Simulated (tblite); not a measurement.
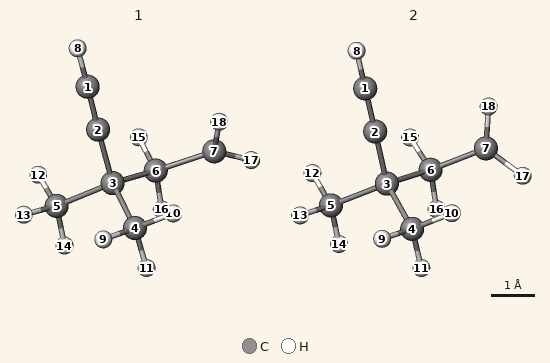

Two geometries of C7H11 (multiplicity 2), drawn at one scale. One is the start of a relaxation, the other its converged end. A ball-and-stick model, seen at a tilt.

Computed with GFN2-xTB geometry optimisation, gas phase in tblite. 

Which of the two is the end point?

Answer. Structure 2 is the relaxed one. The largest move after the best rigid fit is that of H17, 0.79 Å. Largest moves by element: H 0.79 Å, C 0.11 Å. Among the contacts that change: C2–C3 1.491 → 1.453 Å, C6–C7 1.504 → 1.466 Å, C1–H8 1.074 → 1.049 Å, C3–C6 1.544 → 1.569 Å. Bond angles that change, for instance: C3–C6–H15 110.0° → 106.2°, C7–C6–H16 107.0° → 110.6°, C7–C6–H15 107.1° → 110.1°. Groups turn about C6–C7 by about 40°. Over 107 geometry steps the energy falls by 12.5 kJ/mol. Cost: 0.59 s on 1 thread of Arm Neoverse V1, on a shared host.
